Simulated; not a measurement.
# 1T-ZrS2 zigzag nanoribbon, bare edges, Se on S sites (60 atoms): geometry optimisation, part 2 of 2

Wanted: the relaxed structure of 1T-ZrS2 zigzag nanoribbon, bare edges, Se on S sites (60 atoms) and its electronic structure.

Kohn-Sham DFT, PBE, PAW (set soft_2), plane waves.

The cell: 20 Zr, 35 S and 5 Se. The main run has no spin polarisation. Only the Γ point is sampled, in a cell whose periodic width is 15 Å.

So far. Step 2 (Relaxation): The relaxation changed the energy by -181 meV/atom, and atoms moved by 0.39 Å r.m.s., 1.8 Å at most.

## Step 3: Structure statistics after relaxation

Normalised to the volume that the atoms fill. Pair distribution functions g(r), in bins of 0.2 Å:

| r (Å) | total | S-S | S-Zr | S-Se | Zr-Zr | Zr-Se | Se-Se |
| --- | --- | --- | --- | --- | --- | --- | --- |
| 2.00 | 0.14 | 0.41 | 0.00 | 0.00 | 0.00 | 0.00 | 0.00 |
| 2.20 | 0.06 | 0.00 | 0.00 | 0.58 | 0.00 | 0.00 | 0.00 |
| 2.40 | 1.49 | 0.00 | 3.83 | 0.00 | 0.00 | 0.00 | 0.00 |
| 2.60 | 2.42 | 0.00 | 5.55 | 0.00 | 0.00 | 4.63 | 0.00 |
| 2.80 | 0.82 | 0.00 | 1.32 | 0.00 | 0.00 | 5.41 | 0.00 |
| 3.00 | 0.07 | 0.00 | 0.17 | 0.00 | 0.00 | 0.00 | 0.00 |
| 3.20 | 0.11 | 0.09 | 0.07 | 0.00 | 0.51 | 0.00 | 0.00 |
| 3.40 | 0.25 | 0.30 | 0.00 | 0.53 | 0.91 | 0.00 | 0.00 |
| 3.60 | 2.44 | 4.05 | 0.06 | 4.16 | 5.70 | 0.00 | 0.00 |
| 3.80 | 1.51 | 2.21 | 0.06 | 4.30 | 2.85 | 0.00 | 0.00 |
| 4.00 | 0.20 | 0.33 | 0.14 | 0.00 | 0.17 | 0.00 | 2.77 |
| 4.20 | 0.24 | 0.25 | 0.31 | 0.00 | 0.31 | 0.00 | 0.00 |
| 4.40 | 0.56 | 0.04 | 1.25 | 0.00 | 0.00 | 1.13 | 0.00 |
| 4.60 | 0.52 | 0.00 | 1.12 | 0.00 | 0.00 | 1.53 | 0.00 |
| 4.80 | 0.15 | 0.07 | 0.26 | 0.00 | 0.00 | 0.48 | 0.00 |
| 5.00 | 0.06 | 0.07 | 0.09 | 0.00 | 0.00 | 0.00 | 0.00 |
| 5.20 | 0.48 | 1.01 | 0.11 | 0.99 | 0.00 | 0.00 | 0.00 |
| 5.40 | 0.20 | 0.21 | 0.18 | 0.54 | 0.00 | 0.18 | 0.00 |
| 5.60 | 0.34 | 0.03 | 0.73 | 0.00 | 0.00 | 0.84 | 0.00 |
| 5.80 | 0.83 | 0.03 | 1.74 | 0.00 | 0.16 | 2.35 | 0.00 |
| 6.00 | 0.41 | 0.19 | 0.72 | 0.00 | 0.14 | 0.75 | 0.00 |
| 6.20 | 0.45 | 0.71 | 0.08 | 0.55 | 1.10 | 0.00 | 0.00 |
| 6.40 | 0.82 | 1.25 | 0.07 | 2.15 | 1.30 | 0.00 | 2.06 |
| 6.60 | 0.17 | 0.32 | 0.00 | 0.29 | 0.31 | 0.00 | 0.00 |
| 6.80 | 0.08 | 0.17 | 0.03 | 0.13 | 0.00 | 0.00 | 0.00 |
| 7.00 | 0.12 | 0.14 | 0.05 | 0.43 | 0.11 | 0.00 | 0.00 |
| 7.20 | 0.24 | 0.30 | 0.04 | 0.17 | 0.87 | 0.00 | 1.62 |
| 7.40 | 0.38 | 0.46 | 0.14 | 0.33 | 0.97 | 0.20 | 2.35 |

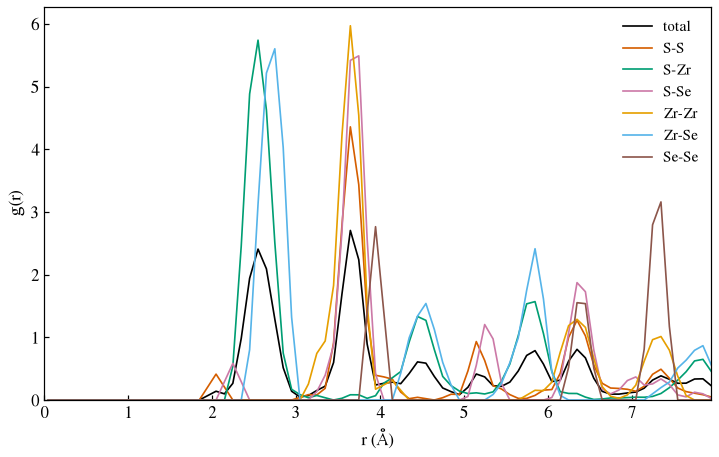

Pair distribution functions, lightly smoothed.

Bonds by pair of elements; cutoffs follow the first minimum of g(r), held within bounds set by covalent radii, and pairs that aren't listed don't count as bonded (cutoffs were set anew for this text, so counts can differ from the run's own analysis):

| pair A-B | cutoff (Å) | bonds | mean length (Å) | spread (Å) | shortest (Å) | B about A | A about B |
| --- | --- | --- | --- | --- | --- | --- | --- |
| S-S | 2.37 | 2 | 2.06 | 0.015 | 2.04 | 0.114 | 0.114 |
| S-Zr | 3.28 | 95 | 2.58 | 0.139 | 2.36 | 2.71 | 4.75 |
| S-Se | 2.54 | 1 | 2.26 | 0 | 2.26 | 0.029 | 0.2 |
| Zr-Se | 3.23 | 14 | 2.73 | 0.1 | 2.58 | 0.7 | 2.8 |

How many atoms have how many bonded neighbours:

| element | mean | 2 | 3 | 4 | 6 | 7 |
| --- | --- | --- | --- | --- | --- | --- |
| S | 2.86 | 6 | 28 | 1 | 0 | 0 |
| Se | 3 | 0 | 5 | 0 | 0 | 0 |
| Zr | 5.45 | 0 | 4 | 0 | 15 | 1 |

Bond angles, per cent of each kind in bins of 5°:

| angle (°) | S-Zr-S | Zr-S-Zr | S-Zr-Se | Zr-Se-Zr |
| --- | --- | --- | --- | --- |
| 40–45 | 0.0 | 0.0 | 1.5 | 0.0 |
| 45–50 | 0.0 | 0.0 | 1.5 | 0.0 |
| 50–55 | 0.0 | 0.0 | 0.0 | 0.0 |
| 55–60 | 0.0 | 0.0 | 0.0 | 0.0 |
| 60–65 | 0.0 | 0.0 | 0.0 | 0.0 |
| 65–70 | 0.0 | 0.0 | 0.0 | 0.0 |
| 70–75 | 0.5 | 0.0 | 0.0 | 0.0 |
| 75–80 | 0.5 | 1.1 | 4.5 | 7.7 |
| 80–85 | 11.1 | 13.6 | 9.0 | 30.8 |
| 85–90 | 24.3 | 35.2 | 37.3 | 61.5 |
| 90–95 | 24.9 | 40.9 | 16.4 | 0.0 |
| 95–100 | 10.1 | 6.8 | 9.0 | 0.0 |
| 100–105 | 4.2 | 0.0 | 0.0 | 0.0 |
| 105–110 | 3.2 | 0.0 | 0.0 | 0.0 |
| 110–115 | 1.1 | 0.0 | 0.0 | 0.0 |
| 115–120 | 0.0 | 2.3 | 0.0 | 0.0 |
| 120–125 | 0.5 | 0.0 | 0.0 | 0.0 |
| 125–130 | 0.0 | 0.0 | 0.0 | 0.0 |
| 130–135 | 0.5 | 0.0 | 0.0 | 0.0 |
| 135–140 | 0.5 | 0.0 | 0.0 | 0.0 |
| 140–145 | 0.5 | 0.0 | 0.0 | 0.0 |
| 145–150 | 0.0 | 0.0 | 0.0 | 0.0 |
| 150–155 | 0.0 | 0.0 | 0.0 | 0.0 |
| 155–160 | 0.5 | 0.0 | 0.0 | 0.0 |
| 160–165 | 1.6 | 0.0 | 3.0 | 0.0 |
| 165–170 | 1.1 | 0.0 | 0.0 | 0.0 |
| 170–175 | 9.0 | 0.0 | 9.0 | 0.0 |
| 175–180 | 5.3 | 0.0 | 9.0 | 0.0 |

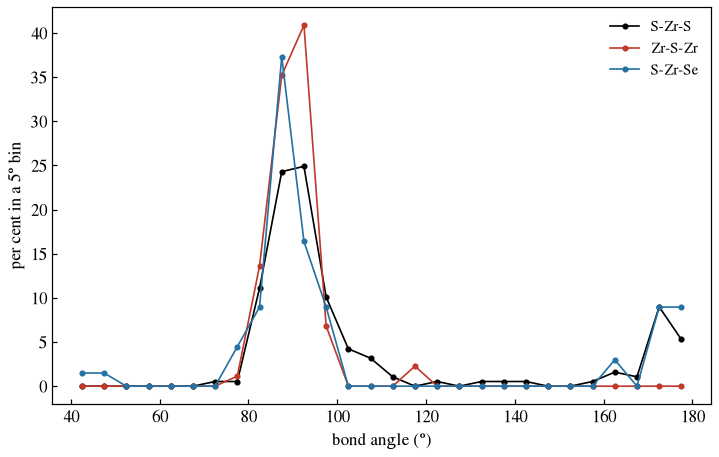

Distributions of the most common bond angles.

Bond angles (no mean is given where the spread exceeds 20°):

| angle | count | mean (°) | spread (°) |
| --- | --- | --- | --- |
| S-Zr-S | 189 | - | - |
| Zr-S-Zr | 88 | 89.9 | 5.6 |
| S-Zr-Se | 67 | - | - |
| Zr-Se-Zr | 13 | 85.6 | 2.9 |
| S-S-Zr | 5 | - | - |

Bond length by coordination (bonds to H left out):

| element | coordination | atoms | mean bond length (Å) |
| --- | --- | --- | --- |
| S | 2 | 6 | 2.37 |
| S | 3 | 28 | 2.58 |
| S | 4 | 1 | 2.57 |
| Zr | 3 | 4 | 2.43 |
| Zr | 6 | 15 | 2.61 |
| Zr | 7 | 1 | 2.71 |

First main peaks of g(r), for some of the pairs, lie near 3.67 Å (S-S), 2.53 Å (S-Zr), 3.70 Å (S-Se), 3.66 Å (Zr-Zr) and 2.75 Å (Zr-Se). By these cutoffs 80 % of S atoms have 3, all Se atoms have 3 and 75 % of Zr atoms have 6 bonded neighbours.

## Step 4: Single point at the relaxed geometry

One more single point at the end of the walk gives the fuller output and checks the residual forces.

The input, input.yaml:

```yaml
crystal:
  lattice:
    - [14.64, 0.0, 0.0]
    - [0.0, 24.79171, 0.0]
    - [0.0, 0.0, 12.92]
  atoms:
    - { symbol: Zr, position: [6.0e-05, 0.20789, 0.48565] }
    - { symbol: S, position: [0.00131, 0.27702, 0.61201] }
    - { symbol: S, position: [0.13539, 0.22009, 0.38502] }
    - { symbol: Zr, position: [0.13122, 0.3257, 0.49361] }
    [... 50 atom lines left out ...]
    - { symbol: Zr, position: [0.88171, 0.5878, 0.51084] }
    - { symbol: S, position: [0.87951, 0.67006, 0.61924] }
    - { symbol: S, position: [0.75136, 0.6272, 0.39627] }
    - { symbol: Zr, position: [0.759, 0.71145, 0.50442] }
    - { symbol: S, position: [0.65978, 0.80399, 0.51814] }
    - { symbol: S, position: [0.8723, 0.77291, 0.43432] }
kpoints:
  mp_grid: { grid: [1, 1, 1] }
hamiltonian:
  xc: pbe
scf:
  occupations: { method: gaussian, width: 0.025 }
output:
  forces: true
  populations: intrinsic
  dos:
    method: { smearing: { sigma: 0.15 } }
    de: 0.1
    projected: { site_lists: { S: [S], Se: [Se], Zr: [Zr] } }
  eigenvalues: true
  write_density: true
  write_potential: true
  volumetric_format: npy
```

Launch:

```bash
dft run input.yaml --threads 4 --pin off --max-ram 8192MiB --backend cpu --events-out ev --progress --plain --runs-dir out
```

Numbers of over 12 decimals in the logs are rounded to 6 here.

The program printed:

```text
[...]
Crystal: 60 atoms, lattice volume = 4689.322 Å³
Basis set: ecut = 420 eV, 91781 PW (Γ), exchange–correlation on 200×360×180 points (8 copies of the dense FFT grid, shifted against one another)
Bands: 325, of which v1, the nominal top of the filled ones, is band 265 counted from 1 (264 counted from 0)
Symmetry: 1 space group operations
[...]
k-points: 1
[...]
SCF iter   1: F=—  HF=-142668.703561 eV  |F-HF|=—  |Δ(HF+E_count)|=         —  Δρ=4.37e-3  dr2=1.14e1  ethr=1.77e-3  ⟨swp⟩=8.0  Hψ=1372  notcnv=0  defer=29
[...]
SCF iter  19: F=-142667.601455 eV  HF=-142667.601455 eV  |F-HF|=6.34e-8  |Δ(HF+E_count)|=   2.32e-8  Δρ=7.29e-7  dr2=8.70e-8  ethr=1.89e-11  ⟨swp⟩=27.0  Hψ=2811  notcnv=0
SCF 1 converged in 19 iterations: F = -142667.601455 eV  dr2 = 8.70e-8
[...]
WARN: The output density's exchange-correlation potential varies sharply where the density is thin. Do not read a vacuum level from v_tot or v_xc, or from such a field of the output density. On a cell that repeats whose density bears no net charge and no dipole along the vacuum's axis use v_es (v_loc + v_h of the components); [...]
SCF converged after 19 iterations
Free energy (F): -142667.601455 eV
[...]
Internal energy: -142667.587599 eV  (E = F + TS)
E sigma→0 (E₀):  -142667.594527 eV
Entropy (-TS):   -0.013857 eV (-0.231 meV/atom)
Fermi energy:    -1.023758 eV
[...]
--- Forces (eV/Å), atoms counted from 1 ---
  atom   1  Zr     0.01391087    -0.00203641     0.01009132
  atom   2  S     -0.00733352     0.02063764    -0.00458014
  atom   3  S     -0.01779354     0.00557018     0.00282741
  atom   4  Zr    -0.00767510    -0.01644686     0.00712981
  atom   5  S      0.00793892     0.00082645     0.00661031
  atom   6  S     -0.00972349     0.00253918    -0.00037849
  atom   7  Zr     0.00109820    -0.00542296     0.00140781
  atom   8  S      0.00359485     0.00232949     0.00245380
  atom   9  S      0.00518532     0.00707768    -0.00284681
  atom  10  Zr     0.00465352     0.00603244     0.00765873
  atom  11  Se    -0.00427495    -0.00236495    -0.00378451
  atom  12  S      0.00566210     0.00474829    -0.00375041
  atom  13  Zr    -0.00100082     0.00203503    -0.00072989
  atom  14  S      0.00376914    -0.00453201    -0.00352136
[...]
atom  59  S      0.00361532     0.00103433     0.00331093
  atom  60  S      0.00888619    -0.00428730    -0.00073269
  max |Σ_I F_I| component: 7.56e-5 eV/Å
--- Band table (eV) ---
[...]
--- intrinsic populations: 60 sites ---
  site symbol       q [e]
     0     Zr     11.4078
     1      S      6.4093
     2      S      6.4244
[...]
59      S      6.4178
  spilling = 0.000000 (of n_electrons = 530.000000)
```

The job ended after 76 s (4 threads of Arm Neoverse V2, shared host; peak memory 4.7 GiB).

Reading the cycles: dr2 is the Hartree energy of the density residual (eV), the measure of convergence; HF is the Harris–Foulkes estimate of the energy, which meets the free energy F at convergence.

The program notes that the exchange-correlation potential is rough where the density is thin.

The run gave:

| Quantity | Value |
| --- | --- |
| free energy | -142667.6015 eV |
| free energy per atom | -2377.7934 eV/atom |
| SCF cycles | 19 |
| r.m.s. force component | 0.00786 eV/Å |
| longest force | 0.03074 eV/Å |
| Fermi energy | -1.024 eV |
| levels partly filled by over 2 per cent | 2 |

Intrinsic-atomic-orbital charges by element and coordination:

| element | coordination | atoms | mean charge (e) | spread | least | most |
| --- | --- | --- | --- | --- | --- | --- |
| S | all | 35 | -0.354 | 0.102 | -0.436 | 0.128 |
| S | 2 | 6 | -0.295 | 0.0964 | -0.418 | -0.163 |
| S | 3 | 28 | -0.384 | 0.0308 | -0.436 | -0.300 |
| S | 4 | 1 | 0.128 | 0 | 0.128 | 0.128 |
| Se | all | 5 | -0.304 | 0.0745 | -0.344 | -0.155 |
| Zr | all | 20 | 0.695 | 0.108 | 0.368 | 0.794 |
| Zr | 3 | 4 | 0.498 | 0.0813 | 0.368 | 0.592 |
| Zr | 6 | 15 | 0.743 | 0.0276 | 0.685 | 0.794 |
| Zr | 7 | 1 | 0.774 | 0 | 0.774 | 0.774 |

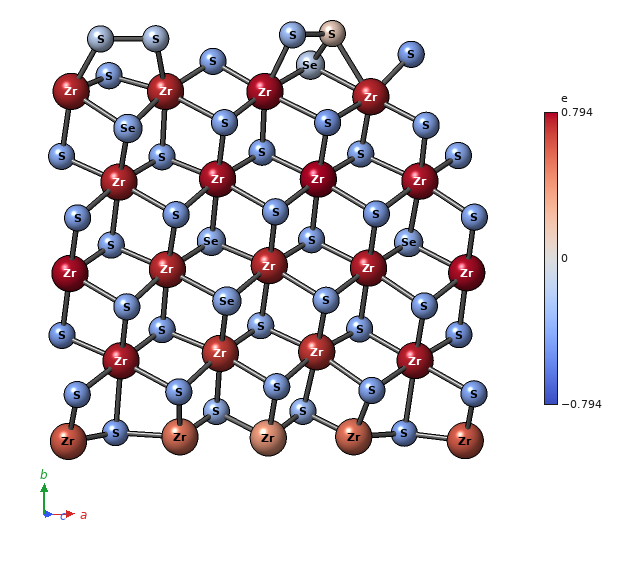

Atoms coloured by intrinsic-atomic-orbital charge. Some periodic images of atoms are drawn too.

Density of states as counts of states in windows of 1 eV (from the Fermi level), total and the larger projections:

| from (eV) | to (eV) | total | S p | Zr d | Se p |
| --- | --- | --- | --- | --- | --- |
| -10 | -9 | 1.8 | 0.2 | 0.1 | 0.0 |
| -9 | -6 | 0.0 | 0.0 | 0.0 | 0.0 |
| -6 | -5 | 7.4 | 4.5 | 1.3 | 0.6 |
| -5 | -4 | 45.4 | 29.2 | 9.8 | 2.0 |
| -4 | -3 | 76.6 | 50.4 | 18.1 | 4.0 |
| -3 | -2 | 57.2 | 38.2 | 10.4 | 6.1 |
| -2 | -1 | 38.3 | 25.3 | 3.7 | 8.0 |
| -1 | 0 | 13.2 | 6.7 | 4.7 | 0.8 |
| 0 | 1 | 31.9 | 5.3 | 22.6 | 0.6 |
| 1 | 2 | 44.7 | 8.5 | 30.9 | 1.8 |

Between -26 and -10 eV lie 78 more states.

The stored curve holds about 318 of the 530 electrons; the rest, give or take the few that broadening carries across the Fermi level, lie in deeper levels below its range.

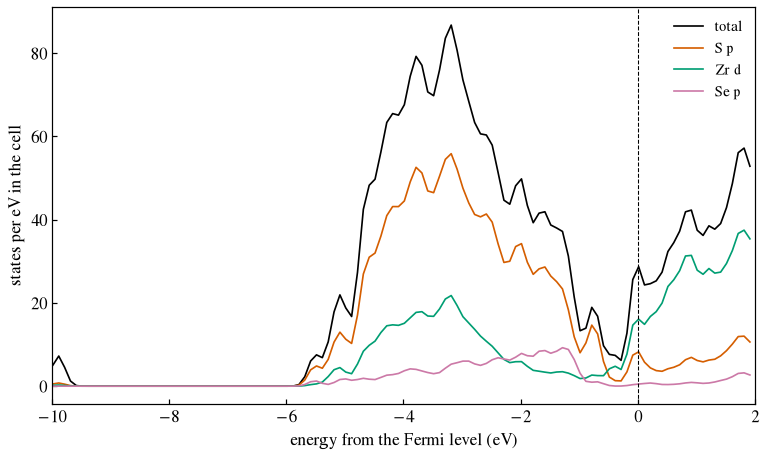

Total and projected density of states, with the broadening of the input.

The levels nearest the highest filled one (over half full), pooled over k-points and spins:

| level less the highest filled one (eV) | occupation |
| --- | --- |
| -0.721 | 2 |
| -0.675 | 2 |
| -0.395 | 2 |
| -0.0564 | 2 |
| -0.0357 | 2.00 |
| 0 | 1.77 |
| 0.0423 | 0.232 |
| 0.196 | 0 |
| 0.276 | 0 |
| 0.298 | 0 |
| 0.426 | 0 |
| 0.523 | 0 |

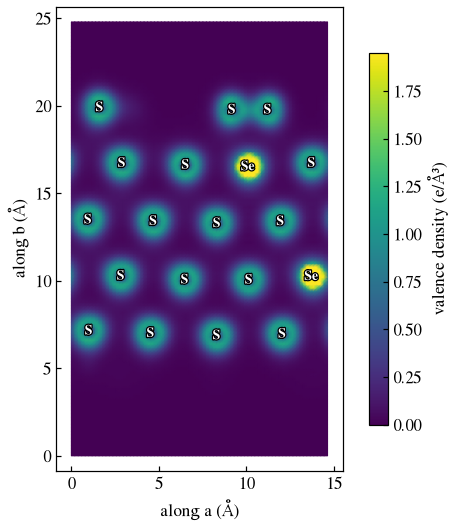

Valence density in the ab plane at fractional z = 0.621, with atoms of S and Se within 0.2 Å of it. It is the smooth field of the valence electrons, not physical close to the nuclei. The map starts off the cell's origin, so that atoms lie inside it.

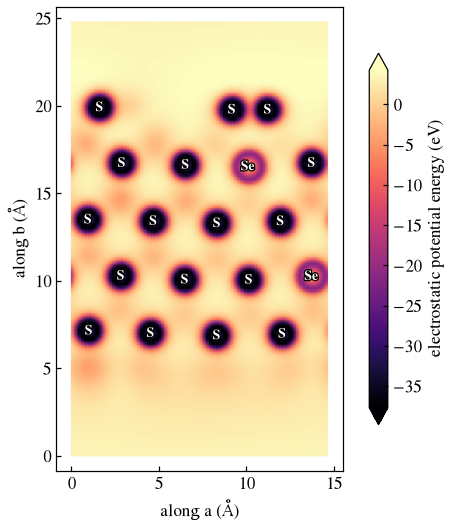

Electrostatic potential energy in the ab plane at fractional z = 0.621, with atoms of S and Se within 0.2 Å of it. With pseudopotentials it is smooth inside the atoms' cores, unlike the true potential. The map starts off the cell's origin, so that atoms lie inside it.

Mean intrinsic-atomic-orbital charges: S -0.35, Se -0.30, Zr +0.70 e. Within 0.4 eV of the Fermi level the largest share is Zr d (65 % of the projected weight).

Local excerpt of 10 atoms (numbers count through the whole input) about S30, which has 2 bonded neighbours where the commonest count for S is 3; x, y, z are measured from there.

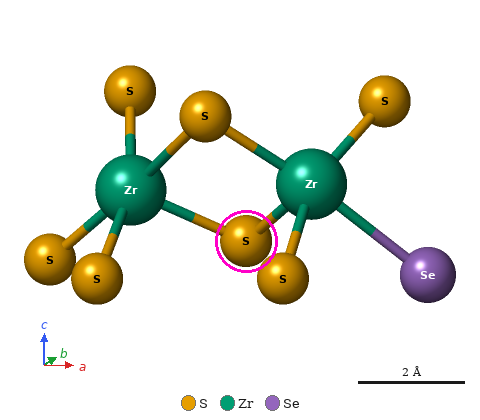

The atoms of the table, within 3.9 Å (arrows a, b, c point along x, y, z); some may hide others; the central atom is ringed.

| atom | x | y | z | distance (Å) | bonds | intrinsic-atomic-orbital charge (e) |
| --- | --- | --- | --- | --- | --- | --- |
| S30 | 0.00 | 0.00 | 0.00 | 0.00 | 2 | -0.37 |
| Zr43 | 1.66 | -1.08 | 1.37 | 2.41 | 7 | 0.77 |
| Zr28 | -1.95 | -1.08 | 1.06 | 2.46 | 6 | 0.73 |
| S26 | -0.09 | -2.19 | 2.77 | 3.53 | 3 | -0.38 |
| Se45 | 3.68 | -0.15 | -0.42 | 3.70 | 3 | -0.15 |
| S44 | 2.44 | 0.98 | 2.66 | 3.74 | 2 | -0.29 |
| S42 | 1.82 | -3.30 | -0.06 | 3.77 | 3 | -0.40 |
| S29 | -2.60 | 0.85 | 2.59 | 3.77 | 2 | -0.18 |
| S15 | -3.74 | -0.52 | -0.48 | 3.81 | 2 | -0.35 |
| S27 | -1.83 | -3.46 | -0.24 | 3.92 | 3 | -0.37 |

The column of bonds counts only the pairs S-S within 2.37 Å, S-Zr within 3.28 Å, S-Se within 2.54 Å, Zr-Se within 3.23 Å; other neighbours, such as metal atoms beside each other in a compound, aren't counted, and periodic images can show an atom twice.

## Step 5: Results

```json
{"energy change in the relaxation": "-180.9 meV/atom", "r.m.s. displacement": "0.386 Å", "largest displacement": "1.809 Å", "free energy per atom": "-2377.7934 eV/atom", "r.m.s. force component": "0.00786 eV/Å", "wall time of the 2 DFT runs": "18 min"}
```

What this shows: Relaxation lowers the energy by 181 meV/atom and moves atoms by 0.39 Å r.m.s. By the final cutoffs 0 of 108 bonded pairs parted and 4 joined. First to last step the energy falls by 10.853 eV; the largest move, 1.81 Å, is that of S59. Counting bonds as in the table, 80 % of S atoms have 3, all Se atoms have 3 and 75 % of Zr atoms have 6 bonded neighbours. Counting bands leaves a spacing of only 0.042 eV (at Γ alone), which the smearing bridges: 2 levels are partly filled by over 2 %, so a gap, if any, is small at this level.

[Logs are printed without paths, hosts, clocks, repeated set-up lines and the standing remarks that a program may print on its own settings, such as how far it seeks lower states.]

[Hosts, paths, dates, database ids (printed as entryN), source tags and the programs' standing remarks are cut or masked in the printed files.]
